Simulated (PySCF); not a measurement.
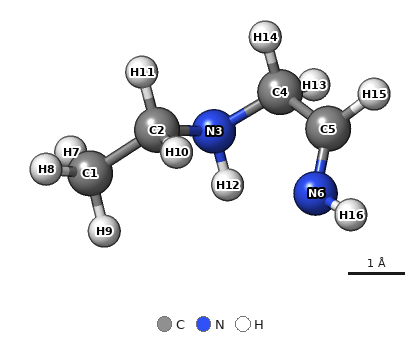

Fig. 1: The input geometry (ball-and-stick view, seen at a tilt; atoms are numbered from 1 in the order of the input).

**NMR shielding calculation, with input and output: C4H10N2**

- system: C4H10N2
- method: GIAO PBE0/6-31G NMR shielding, non-relativistic, gas phase (PySCF 2.14.0)

The geometry comes from this level: GFN2-xTB. Figures and captions count atoms from 1; the log counts them from 0 in places.

Input
```
{"job": {"kind": "nmr", "xc": "PBE0", "basis": "6-31G", "pop": true}, "charge": 0, "multiplicity": 1}
C     -2.301751    -0.597275    -0.145723
C     -1.034866     0.081065     0.355519
N     -0.164579     0.395523    -0.767314
C      1.075105     1.030550    -0.383758
C      2.090608     0.141843     0.279165
N      1.922486    -1.099923     0.321147
H     -2.791005     0.029102    -0.886720
H     -2.986808    -0.771592     0.679983
H     -2.061379    -1.553176    -0.605176
H     -0.541786    -0.565405     1.098328
H     -1.292330     1.026865     0.845147
H      0.057822    -0.468255    -1.255247
H      1.545624     1.444487    -1.285841
H      0.853865     1.873681     0.279806
H      2.962381     0.677861     0.686180
H      2.659015    -1.636407     0.773092
```

The first line tells a small driver script what to run in PySCF; the rest is the geometry in Å.

Hardware: 1 CPU thread, shared host.

Command:
```bash
OMP_NUM_THREADS=1 python <driver script> task.json out
```

The program's output
```
coarse grid: 12672 points
cycle   1  E = -267.5026088848  dE =  6.775e-01  |g| = 4.644e-01  |ddm| = 3.573e+00
cycle   2  E = -267.4430843280  dE =  5.952e-02  |g| = 7.003e-01  |ddm| = 1.526e+00
cycle   3  E = -267.5568753239  dE = -1.138e-01  |g| = 1.149e-01  |ddm| = 8.936e-01
cycle   4  E = -267.5600418190  dE = -3.166e-03  |g| = 3.008e-02  |ddm| = 1.372e-01
cycle   5  E = -267.5602379922  dE = -1.962e-04  |g| = 8.760e-03  |ddm| = 3.677e-02
cycle   6  E = -267.5602550649  dE = -1.707e-05  |g| = 1.645e-03  |ddm| = 1.060e-02
cycle   7  E = -267.5602556890  dE = -6.241e-07  |g| = 3.549e-04  |ddm| = 2.675e-03
final grid: 120536 points
cycle   8  E = -267.5077640080  dE = -2.048e-05  |g| = 7.928e-03  |ddm| = 1.936e-02
cycle   9  E = -267.5077601953  dE =  3.813e-06  |g| = 9.014e-03  |ddm| = 1.844e-02
cycle  10  E = -267.5077801600  dE = -1.996e-05  |g| = 1.578e-03  |ddm| = 1.054e-02
cycle  11  E = -267.5077807571  dE = -5.971e-07  |g| = 1.750e-04  |ddm| = 1.648e-03
cycle  12  E = -267.5077807625  dE = -5.431e-09  |g| = 8.596e-05  |ddm| = 2.761e-04
cycle  13  E = -267.5077807642  dE = -1.679e-09  |g| = 1.598e-05  |ddm| = 1.043e-04
cycle  14  E = -267.5077807643  dE = -5.878e-11  |g| = 4.653e-06  |ddm| = 2.610e-05
```

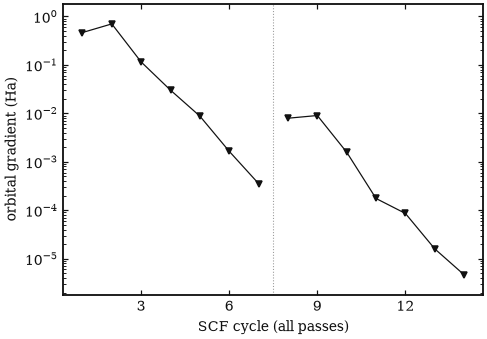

Fig. 2: Convergence of the self-consistent field: orbital gradient against the SCF cycle. The dotted line marks the change from a coarse to the final integration grid. The first 7 cycles use a coarse grid, the final grid takes over at cycle 8, and the field converges after 14 cycles in all.

```
converged SCF energy = -267.5077807643

GIAO shielding tensors (ppm)
atom      isotropic    diamagn.    paramagn.     s11        s22        s33       span
  0 C      183.873     246.099     -62.226    170.065    180.174    201.379     31.313
  1 C      157.821     242.804     -84.984    135.083    151.177    187.201     52.119
  2 N      232.705     321.670     -88.965    192.421    239.039    266.654     74.233
  3 C      145.739     244.064     -98.325    128.410    134.384    174.422     46.012
  4 C       37.481     254.190    -216.709    -58.969     25.951    145.460    204.430
  5 N      -56.026     315.686    -371.713   -374.750    -49.342    256.012    630.762
  6 H       31.469      29.540       1.929     27.398     29.639     37.370      9.972
  7 H       31.999      29.617       2.382     27.870     29.116     39.012     11.142
  8 H       31.936      29.753       2.183     27.562     30.632     37.613     10.052
  9 H       29.548      30.049      -0.501     24.002     31.119     33.524      9.522
 10 H       30.730      31.221      -0.491     25.651     30.726     35.813     10.162
 11 H       31.683      33.027      -1.344     24.253     30.854     39.941     15.688
 12 H       29.168      30.143      -0.975     24.560     27.422     35.523     10.963
 13 H       29.737      30.465      -0.728     26.077     28.705     34.427      8.350
 14 H       24.267      27.966      -3.699     22.488     23.881     26.431      3.943
 15 H       21.832      28.458      -6.626     14.964     23.389     27.144     12.180
```

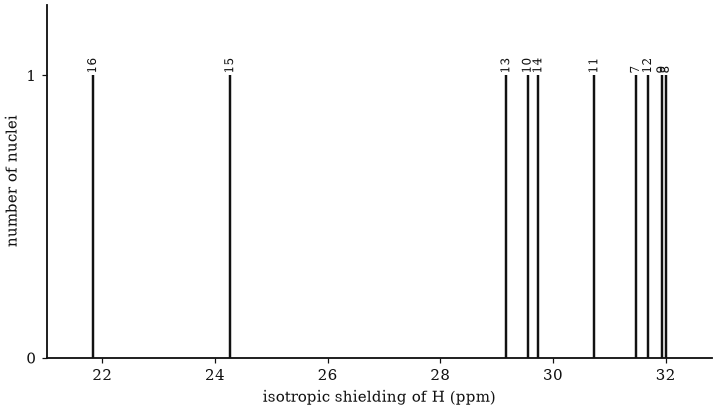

Fig. 3: Isotropic shieldings of the hydrogen nuclei in this fixed geometry, labelled by atom number; shielding grows to the right, so chemical shift grows to the left. The least shielded is H16 (21.8 ppm), the most shielded H8 (32.0 ppm).

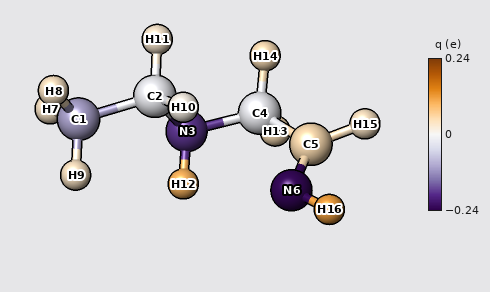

Fig. 4: Hirshfeld charges, as the colour of each atom (ball-and-stick view, seen at a tilt; atoms are numbered from 1 in the order of the input). By element: C −0.10 to +0.05, N −0.23 to −0.18 and H +0.01 to +0.12 e.

Summary

```json
{"quantity": "outcome", "value": "converged"}
{"quantity": "total energy", "value": "−267.507781 hartree"}
{"quantity": "HOMO", "value": "−5.79 eV"}
{"quantity": "LUMO", "value": "0.19 eV"}
{"quantity": "dipole moment", "value": "2.49 D"}
{"quantity": "isotropic shielding, C", "value": "37.5 to 183.9 ppm"}
{"quantity": "isotropic shielding, N", "value": "−56.0 to 232.7 ppm"}
{"quantity": "isotropic shielding, H", "value": "21.8 to 32.0 ppm"}
{"quantity": "wall time", "value": "7 s"}
{"quantity": "peak memory", "value": "0.47 GiB"}
```

Notes

Settings chosen away from the usual ones: PBE0/6-31G.

Hardware used: one thread of Arm Neoverse V1. The machine was shared with other jobs.
